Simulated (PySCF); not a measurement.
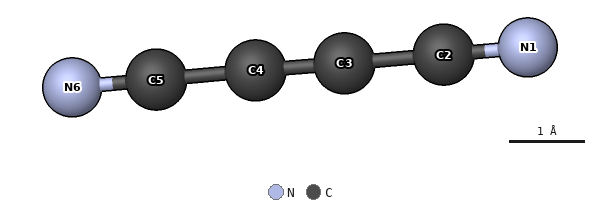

Fig. 1: The structure as given in the input (ball-and-stick view, seen at a tilt; atoms are numbered from 1 in the order of the input). Bond lengths as drawn: C–C 1.22 to 1.36 Å and C–N 1.15 Å.

C4N2: single-point calculation

- system: C4N2 (2-butynedinitrile)
- method: M06-L/cc-pVDZ, RKS (PySCF 2.14.0)

The geometry comes from this level: GFN2-xTB.

**Input file (input.py)**
```python
from pyscf import gto, dft

mol = gto.Mole()
mol.atom = '''
N      0.017410    -3.015110     0.784650
C      0.011690    -1.902480     0.497960
C      0.004600    -0.587980     0.153080
C     -0.008180     0.589410    -0.147320
C     -0.011200     1.903060    -0.495720
N     -0.014320     3.013100    -0.792650
'''
mol.max_memory = 1860
mol.verbose = 3
mol.basis = 'cc-pvdz'
mol.build()

ks = dft.RKS(mol, xc='m06-l')
ks.conv_tol = 1e-10
ks.grids.level = 5
ks.kernel()
if not ks.converged:
    ks = ks.newton().run(ks.mo_coeff, ks.mo_occ)

e_final = ks.e_tot
print('Final energy', e_final)
```

Hardware: 1 thread of Intel Xeon @ 2.70GHz, 189 GiB of memory available, shared host.

Launched with:
```bash
OMP_NUM_THREADS=1 python input.py
```

**What the program printed**
```
converged SCF energy = -261.812144427725
Final energy -261.812144427725
```

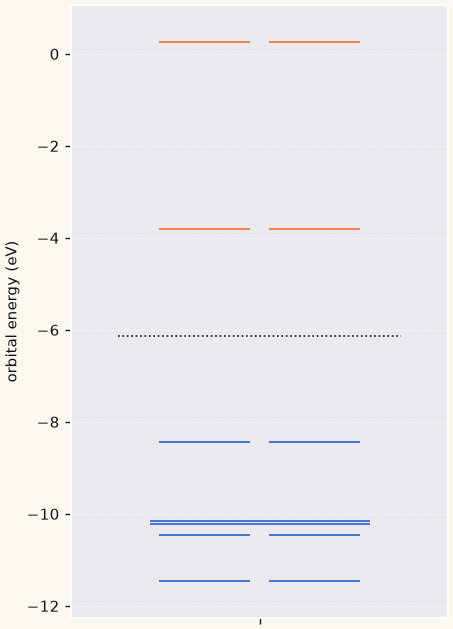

Fig. 2: Orbital energies near the frontier; the dotted line parts filled from empty levels, and levels within 0.02 eV of each other stand side by side. Highest filled −8.44 eV, lowest empty −3.80 eV, 4.64 eV apart.

**Summary**

```csv
quantity,value
outcome,converged
total energy,−261.812144 hartree
basis functions,84
HOMO,−8.44 eV
LUMO,−3.80 eV
dipole moment,0.02 D
wall time,47 s
peak memory,0.46 GiB
```
